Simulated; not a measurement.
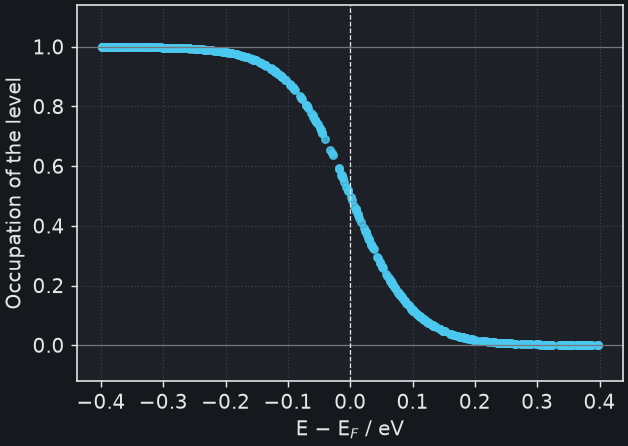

Occupations of the one-electron levels of the k mesh against their energy, from a run on Cl, space group I4/mmm (No. 139), 1 atom in the cell, with the program.

Which smearing scheme was used (Fermi-Dirac, Gaussian, Methfessel-Paxton or cold), and about what width?

Answer. Fermi-Dirac smearing with a width of 0.05 eV. The occupations stay between 0 and 1 and have long exponential tails; the slope at the Fermi level is 1/(4 × width).

Time and hardware: the run behind this took 61 s of wall time on one thread of Arm Neoverse V2, with a peak memory of 0.5 GiB. The host was shared with other jobs. The program was a development build.
